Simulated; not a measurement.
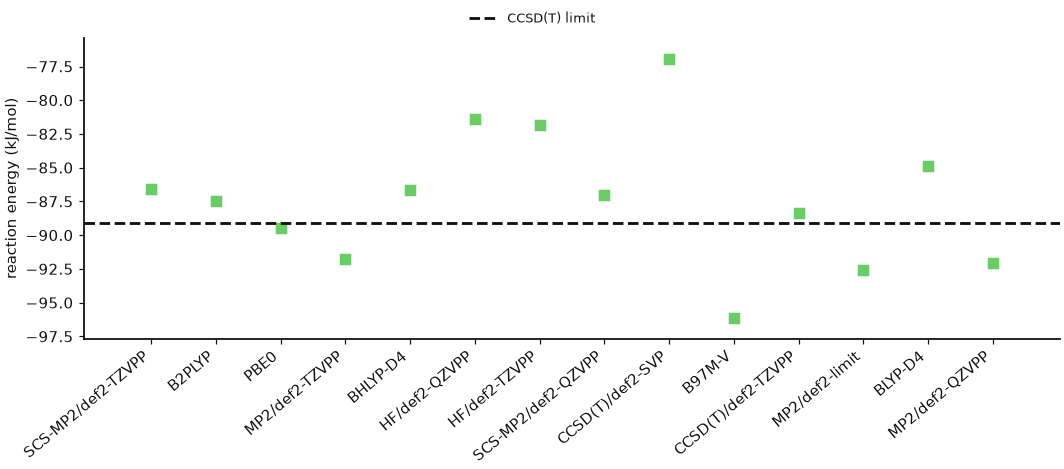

Electronic reaction energy of CH₅BS (CBS) + CH₇NSn (C[NH][SnH3]) → C₂H₇BS (CB(C)S) + SnNH₅ ([NH2][SnH3]) (SMILES in brackets) at several levels (functionals in def2-TZVPP unless a basis is named), isolated molecules at PBE0-D4 triple-zeta geometries, minima by their frequencies, no zero-point or thermal terms. The line is frozen-core CCSD(T) at the basis limit (MP2 extrapolated from triple and quadruple zeta, plus CCSD(T) less MP2 in a smaller set). B2PLYP holds a correlation term that converges slowly with the basis, so part of the distance to the limit is basis error. No dispersion term is added to B2PLYP and PBE0. The distance of SCS-MP2/def2-TZVPP, MP2/def2-TZVPP, SCS-MP2/def2-QZVPP, CCSD(T)/def2-SVP, CCSD(T)/def2-TZVPP and MP2/def2-QZVPP to the limit includes basis error. Core potentials past Kr.

What do zero-point energy and temperature add?

Answer. Zero-point change −0.7 kJ/mol; at 298.15 K and 1 bar the CCSD(T) limit plus thermal terms gives an enthalpy of reaction of −88.6 and a free energy of −91.2 kJ/mol (harmonic PBE0-D4 modes, ideal gas).

Give the values.

Answer.
```tsv
level	kJ/mol	less CCSD(T) limit
SCS-MP2/def2-TZVPP	−86.5	2.6
B2PLYP	−87.5	1.7
PBE0	−89.5	−0.3
MP2/def2-TZVPP	−91.8	−2.7
BHLYP-D4	−86.7	2.4
HF/def2-QZVPP	−81.4	7.7
HF/def2-TZVPP	−81.8	7.3
SCS-MP2/def2-QZVPP	−87.0	2.1
CCSD(T)/def2-SVP	−76.9	12.2
B97M-V	−96.1	−7.0
CCSD(T)/def2-TZVPP	−88.4	0.8
MP2/def2-limit	−92.6	−3.4
BLYP-D4	−84.8	4.3
MP2/def2-QZVPP	−92.1	−2.9
CCSD(T) limit	−89.1	0.0
```

Caveats: outer-core shells are correlated without core-valence functions, which makes the correlated values less sure; spin-orbit coupling is left out, and with Sn it can shift these values.
